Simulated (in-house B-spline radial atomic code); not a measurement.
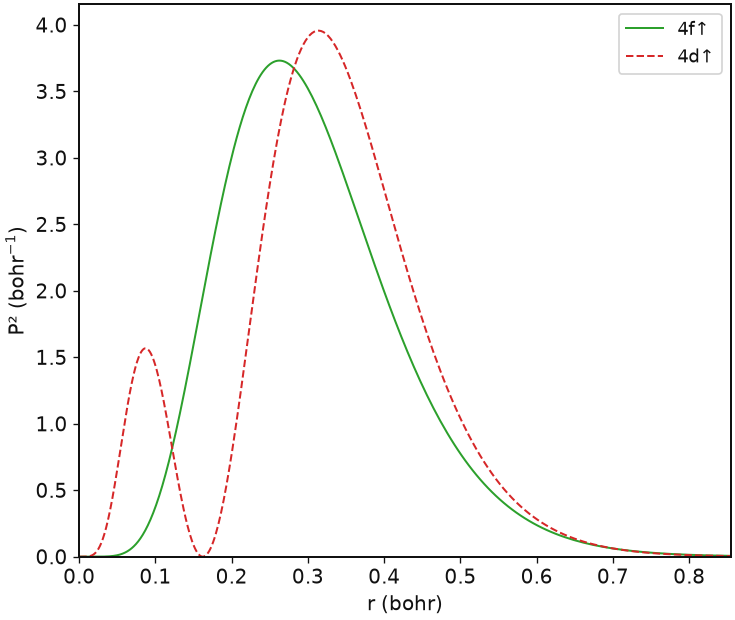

The uranium ion U⁴¹⁺ in the configuration [Kr] 4d10 4f5 (high spin). The calculation used an in-house B-spline radial code at this level: scalar-relativistic (spin-free one-electron X2C) HSE06, spin-polarised, spherical density, exact exchange averaged over the configuration, Fermi nucleus, basis-set limit. Radial functions and radii carry no picture-change correction.

The plot shows the radial probability densities P² of 4f up and 4d up.

### Describe it and give its main numbers.

4f up: outer maximum at 0.263 bohr, ⟨r⟩ = 0.308 bohr, 0 nodes, eigenvalue −1888 eV; 4d up: outer maximum at 0.314 bohr, ⟨r⟩ = 0.329 bohr, 1 node, eigenvalue −2226 eV.

Run time: the calculation behind this took 1.6 s of wall time on one thread (processor not recorded).
